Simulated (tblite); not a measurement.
**Geometry relaxation, with input and output: C5H12N2SSi2 (part 1 of 2)**

C5H12N2SSi2, computed with GFN2-xTB geometry optimisation, gas phase (tblite 0.8.0).

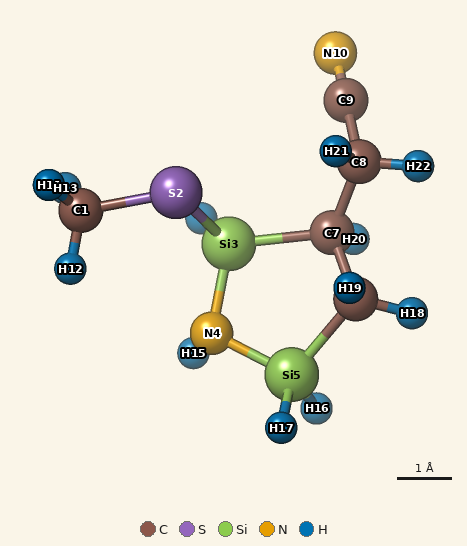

**Figure 1.** The input geometry (ball-and-stick view, seen at a tilt; atoms are numbered from 1 in the order of the input).

### The input
```
{"job": {"xc": "GFN2-xTB", "basis": "xTB", "kind": "relax"}, "charge": 0, "multiplicity": 1}
C      3.482800    -0.067400     0.371600
S      2.039700     0.300700    -0.678700
Si     0.408500     0.177700     0.685100
N      0.350200    -1.432300     1.212300
Si    -1.088200    -2.112200     0.584500
C     -1.691800    -0.893400    -0.740600
C     -1.249700     0.509400    -0.245600
C     -1.215300     1.535700    -1.378300
C     -0.987900     2.893200    -0.882500
N     -0.823200     3.960800    -0.455400
H      4.379800    -0.003600    -0.234500
H      3.405400    -1.076800     0.790600
H      3.548900     0.661500     1.197800
H      0.593400     1.059900     1.847200
H      0.297100    -1.453500     2.236900
H     -2.048200    -2.144700     1.713900
H     -0.815500    -3.455100     0.041900
H     -2.772400    -0.948100    -0.880200
H     -1.210000    -1.134900    -1.689000
H     -1.958300     0.844500     0.531500
H     -0.467200     1.283500    -2.128100
H     -2.188600     1.514400    -1.901200
```

The first line tells a small driver script what to run in tblite; the rest is the geometry in Å.

Machine: 1 CPU thread, shared host.

Launched with:
```bash
OMP_NUM_THREADS=1 python <driver script> task.json out
```

### Log
```
step      E/eV     max force
  0    -799.46326    2.302
  1    -799.51585    5.948
  2    -799.59558    2.104
  3    -799.66619    0.919
  4    -799.69865    0.677
  5    -799.76614    1.355
  6    -799.79813    0.855
  7    -799.82286    0.317
  8    -799.84776    0.667
  9    -799.88219    1.011
 10    -799.91212    0.844
 11    -799.92995    0.336
 12    -799.94052    0.651
 13    -799.94770    0.717
 14    -799.95652    0.311
 15    -799.96231    0.104
 16    -799.96682    0.208
 17    -799.96975    0.210
 18    -799.97257    0.117
 19    -799.97449    0.091
 20    -799.97632    0.138
 21    -799.97771    0.114
 22    -799.97916    0.102
 23    -799.98034    0.077
 24    -799.98126    0.087
 25    -799.98197    0.067
 26    -799.98264    0.064
 27    -799.98333    0.061
 28    -799.98399    0.073
 29    -799.98456    0.055
 30    -799.98508    0.050
 31    -799.98559    0.068
 32    -799.98611    0.074
 33    -799.98656    0.058
 34    -799.98689    0.044
 35    -799.98713    0.041
 36    -799.98733    0.041
 37    -799.98749    0.033
 38    -799.98749    0.033
 39    -799.98754    0.069
 40    -799.98767    0.034
 41    -799.98773    0.036
 42    -799.98799    0.031
 43    -799.98808    0.030
 44    -799.98820    0.023
 45    -799.98829    0.023
 46    -799.98842    0.031
 47    -799.98854    0.028
 48    -799.98864    0.018
 49    -799.98873    0.020
 50    -799.98883    0.026
 51    -799.98894    0.035
 52    -799.98906    0.031
 53    -799.98915    0.022
 54    -799.98925    0.026
 55    -799.98935    0.031
 56    -799.98946    0.027
 57    -799.98954    0.020
 58    -799.98961    0.017
 59    -799.98968    0.023
 60    -799.98975    0.025
 61    -799.98982    0.017
 62    -799.98989    0.021
 63    -799.98997    0.026
 64    -799.99006    0.026
 65    -799.99014    0.020
 66    -799.99019    0.012
 67    -799.99022    0.012
 68    -799.99025    0.012
 69    -799.99028    0.014
 70    -799.99031    0.014
 71    -799.99034    0.014
 72    -799.99037    0.012
 73    -799.99039    0.012
 74    -799.99041    0.012
 75    -799.99042    0.010
 76    -799.99044    0.010
 77    -799.99045    0.008
 78    -799.99046    0.004
 79    -799.99046    0.005
 80    -799.99047    0.005
 81    -799.99047    0.005
 82    -799.99048    0.005
 83    -799.99048    0.005
 84    -799.99049    0.005
 85    -799.99049    0.005
 86    -799.99050    0.005
 87    -799.99050    0.004
```

### Trajectory as extended XYZ (Å, eV, eV/Å), 12 frames, from step=0 to step=87
```
22
Properties=species:S:1:pos:R:3:forces:R:3 step=0 energy=-799.46326
C     3.4828   -0.0674    0.3716   -0.0200  -0.0240   0.7180
S     2.0397    0.3007   -0.6787    0.3420   0.1370  -0.2430
Si    0.4085    0.1777    0.6851    0.3840   1.9700  -0.4150
N     0.3502   -1.4323    1.2123    0.0660  -0.3920   1.6950
Si   -1.0882   -2.1122    0.5845   -1.4760  -1.4610  -0.3120
C    -1.6918   -0.8934   -0.7406    0.1640   0.3110   0.4180
C    -1.2497    0.5094   -0.2456    0.3620  -0.5080   0.2620
C    -1.2153    1.5357   -1.3783   -0.4720   0.6230   0.0930
C    -0.9879    2.8932   -0.8825    0.2390   1.1630   0.5450
N    -0.8232    3.9608   -0.4554   -0.3320  -2.1160  -0.8430
H     4.3798   -0.0036   -0.2345   -0.1290   0.0660  -0.1340
H     3.4054   -1.0768    0.7906   -0.1180   0.2620  -0.1650
H     3.5489    0.6615    1.1978   -0.1150  -0.2860  -0.4520
H     0.5934    1.0599    1.8472    0.0150  -0.0040  -0.1660
H     0.2971   -1.4535    2.2369    0.4880  -0.3100  -0.6230
H    -2.0482   -2.1447    1.7139    0.0450  -0.0700  -0.2440
H    -0.8155   -3.4551    0.0419    0.0320   0.2560   0.1060
H    -2.7724   -0.9481   -0.8802    0.0730   0.0820  -0.1440
H    -1.2100   -1.1349   -1.6890   -0.0600   0.1540  -0.0240
H    -1.9583    0.8445    0.5315    0.0850  -0.0490  -0.3190
H    -0.4672    1.2835   -2.1281    0.2960   0.0180   0.0940
H    -2.1886    1.5144   -1.9012    0.1320   0.1790   0.1540
22
Properties=species:S:1:pos:R:3:forces:R:3 step=7 energy=-799.82286
C     3.4794   -0.0696    0.3843   -0.0080   0.0530  -0.0380
S     2.0990    0.3381   -0.7216   -0.2820   0.0440   0.0920
Si    0.4582    0.2629    0.6677   -0.1760   0.0110   0.0770
N     0.2115   -1.3496    1.2604   -0.0310   0.0620   0.1280
Si   -1.1659   -2.1841    0.5943   -0.0180   0.0850   0.0370
C    -1.6717   -0.8933   -0.7087   -0.0160  -0.0080  -0.1170
C    -1.2115    0.4908   -0.2386   -0.0820  -0.0390   0.0210
C    -1.2277    1.5148   -1.3755    0.0720   0.0840  -0.0260
C    -0.9941    2.8396   -0.8801    0.0280   0.0510   0.0680
N    -0.8282    3.8961   -0.4779    0.0370   0.1450   0.0970
H     4.3598    0.0029   -0.2433    0.1350  -0.0700   0.0840
H     3.3689   -1.0745    0.7830   -0.0420   0.0730  -0.0530
H     3.5292    0.6628    1.1841    0.0000  -0.0370   0.0050
H     0.6199    1.1187    1.8449    0.1430   0.0920  -0.1780
H     0.4053   -1.5241    2.2341    0.2200  -0.0890  -0.1940
H    -2.1160   -2.1923    1.7087   -0.1910  -0.2430  -0.0710
H    -0.7979   -3.4889    0.0305   -0.0280   0.1470   0.1020
H    -2.7458   -0.9042   -0.8994   -0.0560   0.0680   0.0540
H    -1.2103   -1.1030   -1.6713    0.1810  -0.1280  -0.0680
H    -1.9385    0.8341    0.5009    0.0510   0.0230   0.1920
H    -0.4355    1.2981   -2.0926    0.0110  -0.1290  -0.1740
H    -2.1989    1.5440   -1.8847    0.0520  -0.1960  -0.0360
22
Properties=species:S:1:pos:R:3:forces:R:3 step=15 energy=-799.96231
C     3.4600   -0.0522    0.3696   -0.0050  -0.0200   0.0490
S     2.0669    0.3746   -0.7158   -0.0210  -0.0200  -0.0420
Si    0.4403    0.2937    0.6919    0.0550   0.0150  -0.0010
N     0.0825   -1.2672    1.3431    0.1010  -0.0050  -0.0190
Si   -1.2227   -2.1673    0.6268    0.0290   0.0310   0.0150
C    -1.6652   -0.8881   -0.7104   -0.0320   0.0090   0.0280
C    -1.2052    0.4921   -0.2324   -0.0210   0.0010   0.0420
C    -1.2080    1.5085   -1.3757   -0.0060  -0.0010  -0.0250
C    -0.9798    2.8354   -0.8761   -0.0110   0.0150  -0.0060
N    -0.8197    3.8841   -0.4486    0.0190   0.0020   0.0190
H     4.3693   -0.0121   -0.2210   -0.0570   0.0320  -0.0560
H     3.3185   -1.0552    0.7551   -0.0190  -0.0480   0.0340
H     3.5168    0.6632    1.1824   -0.0050   0.0270   0.0340
H     0.7047    1.2219    1.7840    0.0290   0.0360  -0.0010
H     0.5853   -1.6234    2.1359    0.0440  -0.0840  -0.0400
H    -2.2445   -2.3350    1.6590   -0.0910  -0.0350   0.0030
H    -0.7912   -3.4507    0.0694    0.0420   0.0220   0.0150
H    -2.7357   -0.8657   -0.9201   -0.0080  -0.0350  -0.0580
H    -1.1644   -1.1296   -1.6512    0.0100  -0.0140   0.0610
H    -1.9139    0.8300    0.5286   -0.0800   0.0630  -0.0230
H    -0.4307    1.2682   -2.1052    0.0800  -0.0220  -0.0020
H    -2.1739    1.4942   -1.8903   -0.0540   0.0330  -0.0260
22
Properties=species:S:1:pos:R:3:forces:R:3 step=23 energy=-799.98034
C     3.4425   -0.0547    0.3749   -0.0010  -0.0060   0.0120
S     2.0532    0.3633   -0.7180   -0.0640  -0.0030  -0.0170
Si    0.4305    0.3048    0.6966    0.0340  -0.0180   0.0270
N     0.1010   -1.2691    1.3386   -0.0320   0.0020  -0.0020
Si   -1.2266   -2.1581    0.6498   -0.0310   0.0010  -0.0700
C    -1.6717   -0.8850   -0.6928   -0.0010   0.0270  -0.0030
C    -1.2225    0.5026   -0.2238    0.0180  -0.0060   0.0390
C    -1.2052    1.5071   -1.3806    0.0020  -0.0030   0.0170
C    -0.9774    2.8326   -0.8780    0.0390   0.0540   0.0090
N    -0.8100    3.8758   -0.4397    0.0010  -0.0070   0.0030
H     4.3400   -0.0062   -0.2320    0.0090  -0.0120   0.0060
H     3.3084   -1.0572    0.7666   -0.0100  -0.0310  -0.0090
H     3.5049    0.6613    1.1874   -0.0260   0.0380   0.0000
H     0.7307    1.2484    1.7674   -0.0230  -0.0080   0.0060
H     0.6401   -1.6704    2.0850    0.0580   0.0270  -0.0280
H    -2.2870   -2.3620    1.6399    0.0200   0.0280   0.0270
H    -0.7634   -3.4280    0.0889    0.0170  -0.0220   0.0120
H    -2.7349   -0.8730   -0.9397    0.0130  -0.0290   0.0040
H    -1.1403   -1.1363   -1.6140   -0.0030   0.0120   0.0230
H    -1.9419    0.8632    0.5180   -0.0240  -0.0190  -0.0030
H    -0.4128    1.2586   -2.0927   -0.0010  -0.0120  -0.0040
H    -2.1681    1.5015   -1.9027    0.0050  -0.0120  -0.0470
22
Properties=species:S:1:pos:R:3:forces:R:3 step=31 energy=-799.98559
C     3.4241   -0.0578    0.3738    0.0000   0.0010  -0.0060
S     2.0344    0.3490   -0.7227   -0.0660   0.0130  -0.0110
Si    0.4198    0.3079    0.7042    0.0130   0.0180  -0.0020
N     0.0982   -1.2688    1.3376    0.0140   0.0310  -0.0160
Si   -1.2263   -2.1639    0.6487    0.0020   0.0460  -0.0230
C    -1.6715   -0.8819   -0.6875    0.0040  -0.0030  -0.0140
C    -1.2337    0.5090   -0.2152    0.0130  -0.0300   0.0100
C    -1.1981    1.5089   -1.3782   -0.0020  -0.0230   0.0200
C    -0.9664    2.8355   -0.8780    0.0170   0.0280   0.0140
N    -0.7985    3.8772   -0.4355    0.0020  -0.0300  -0.0180
H     4.3240   -0.0089   -0.2293    0.0100   0.0020  -0.0080
H     3.2962   -1.0606    0.7678   -0.0190  -0.0020   0.0150
H     3.4769    0.6683    1.1781   -0.0080  -0.0030   0.0190
H     0.7231    1.2518    1.7747   -0.0150  -0.0180  -0.0080
H     0.6861   -1.6795    2.0398    0.0210  -0.0330   0.0200
H    -2.2827   -2.3473    1.6486    0.0270  -0.0050  -0.0020
H    -0.7454   -3.4357    0.1015   -0.0320   0.0220   0.0180
H    -2.7320   -0.8810   -0.9459    0.0180  -0.0090  -0.0010
H    -1.1251   -1.1239   -1.6020   -0.0170  -0.0090  -0.0090
H    -1.9632    0.8684    0.5176    0.0120  -0.0050  -0.0160
H    -0.3993    1.2484   -2.0797    0.0100   0.0060   0.0200
H    -2.1508    1.5043   -1.9193   -0.0060   0.0020  -0.0040
```

Timing: the GFN2-xTB geometry optimisation behind this (22 atoms in its input) took 1.1 s of wall time on one thread of Arm Neoverse V1. The machine was shared, so the time is rough.
